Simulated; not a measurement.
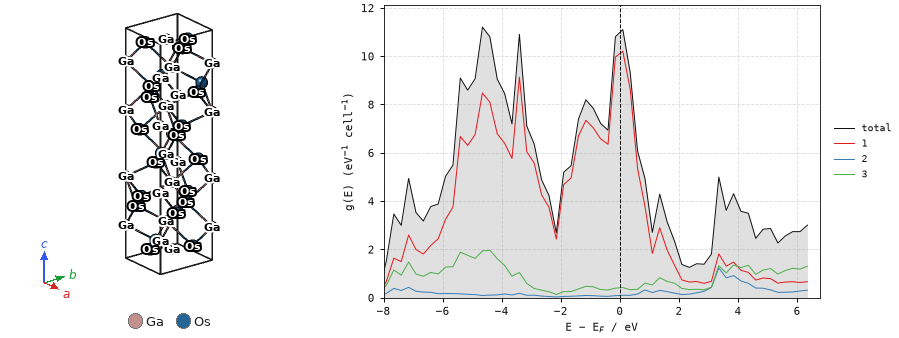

Density of states, beside the structure. Energies are counted from the Fermi level. The partial curves are projected on Löwdin-orthogonalised atomic shells.

The material is Ga2Os3, space group R-3c (No. 167), 10 atoms in the cell, a structure borrowed from another compound.

Level of theory: DFT with r2SCAN, PAW plane waves, no spin polarisation, 8×9×7 k mesh, Fermi-Dirac smearing of 0.1 eV.

The numbered curves are projections. Which is which? The candidates: Ga 4p, Os 5d, Os 6s.

1 is Os 5d; 2 is Os 6s; 3 is Ga 4p.

Metal or insulator, and how many states lie at the Fermi level?

It is a metal. The density of states at the Fermi level is about 11 per eV and cell (mean within 0.25 eV), or 1.1 per atom.

The structure was built from a prototype or by substitution, so it need not be a known phase. The atoms aren't at rest in this cell (largest force 2.6 eV/Å), so the relaxed material can differ. The cell is at 134 GPa in this functional. Spin-orbit coupling is left out, which matters for Os.

Cost: the run behind this (10 atoms in its input) took 9.4 min of wall time on one thread (processor not recorded). The program was a development build.
